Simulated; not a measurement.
Ge chain started as a strip of triangles: electronic bands.

Method: DFT LDA, plane waves, PAW; channels and complex bands of a perfect chain. Run with cutoff 420 eV, 1×1×31 k-mesh, smearing width 0.05 eV.

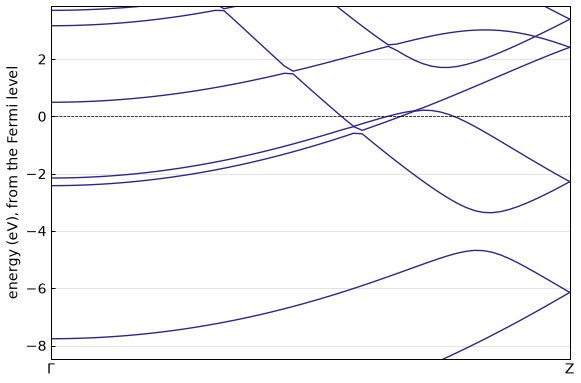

Electronic bands along the path.

**Question.** Describe the result.

An even count of 28 valence electrons could fill 14 bands, but bands overlap in energy here, so the system is a metal. Of the bands kept, 2 cross the Fermi level on this path.

Electronic bands along the path, in eV, zero at the Fermi level:

| point | band 11 | band 12 | band 13 | band 14 | band 15 | band 16 | band 17 | band 18 |
| --- | --- | --- | --- | --- | --- | --- | --- | --- |
| Γ | -11.61 | -7.76 | -2.42 | -2.15 | 0.49 | 3.16 | 3.70 | 4.43 |
| Z | -6.15 | -6.15 | -2.28 | -2.28 | 2.41 | 2.41 | 3.39 | 3.39 |

Measured cost: 35 s on 4 threads of Arm Neoverse V1, shared host (SCF, transmission, bands and DOS, LDA, Ge, 2 atoms, k-mesh 1×1×31, cutoff 420 eV).

[Hosts, paths, dates, database ids (printed as entryN), source tags and the programs' standing remarks are cut or masked in the printed files.]
